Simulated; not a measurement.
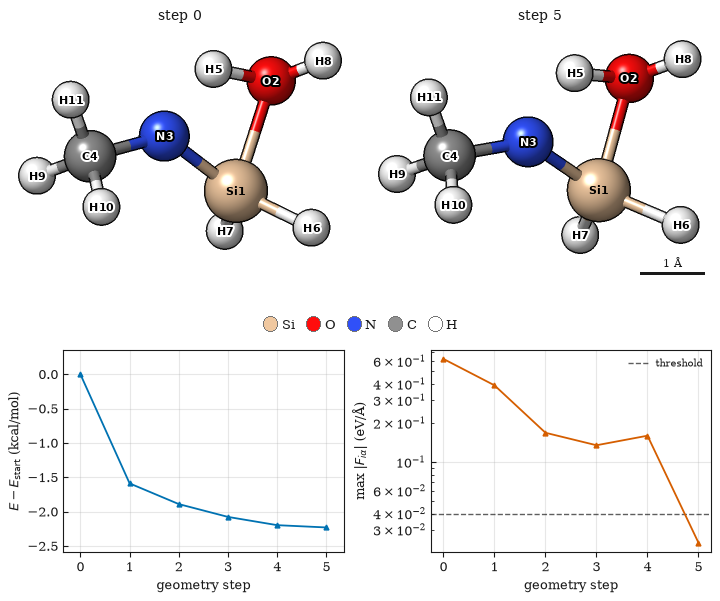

First and last geometry of a constrained relaxation of CH$_{7}$NOSi, with the history of the run. The picture is a ball-and-stick view, seen from a free direction.

The reaction that was planned forms O2–H5 and breaks Si1–O2, N3–H5 (atoms numbered from 1 in input order).

Computed with an electronic-structure code, RKS PBE0-D4/def2-SVP. (held fixed: the distance between atoms 2 (O) and 5 (H), the distance between atoms 1 (Si) and 2 (O), the distance between atoms 3 (N) and 5 (H), counting from 1; force threshold 0.04 eV/Å; at most 150 steps)

Read the history and describe the run.

Answer. It converged. After 5 geometry steps the energy has fallen by 2.23 kcal/mol. The largest force component left free by the constraints goes from 0.62 to 0.024 eV/Å. The atom that moves furthest after the best rigid fit is H6 (0.19 Å). By element the largest moves are H 0.19 Å, N 0.14 Å, Si 0.05 Å, O 0.05 Å, C 0.01 Å. Near-neighbour distances that change, for instance: Si1–H7 1.461 → 1.497 Å, Si1–H6 1.468 → 1.501 Å, N3–C4 1.437 → 1.424 Å, C4–H10 1.095 → 1.107 Å. Bond angles that change, for instance: Si1–N3–C4 135.4° → 141.9°, O2–Si1–H7 102.0° → 106.5°, Si1–O2–H5 76.6° → 73.6°. Cost: 8.5 s on 4 threads of Arm Neoverse V1 (shared host).

```json
{"step": "0", "E − E(0), kcal/mol": "0.00", "largest force component, eV/Å": "0.6232"}
{"step": "1", "E − E(0), kcal/mol": "-1.59", "largest force component, eV/Å": "0.3900"}
{"step": "2", "E − E(0), kcal/mol": "-1.89", "largest force component, eV/Å": "0.1679"}
{"step": "3", "E − E(0), kcal/mol": "-2.08", "largest force component, eV/Å": "0.1345"}
{"step": "4", "E − E(0), kcal/mol": "-2.20", "largest force component, eV/Å": "0.1594"}
{"step": "5", "E − E(0), kcal/mol": "-2.23", "largest force component, eV/Å": "0.0238"}
```
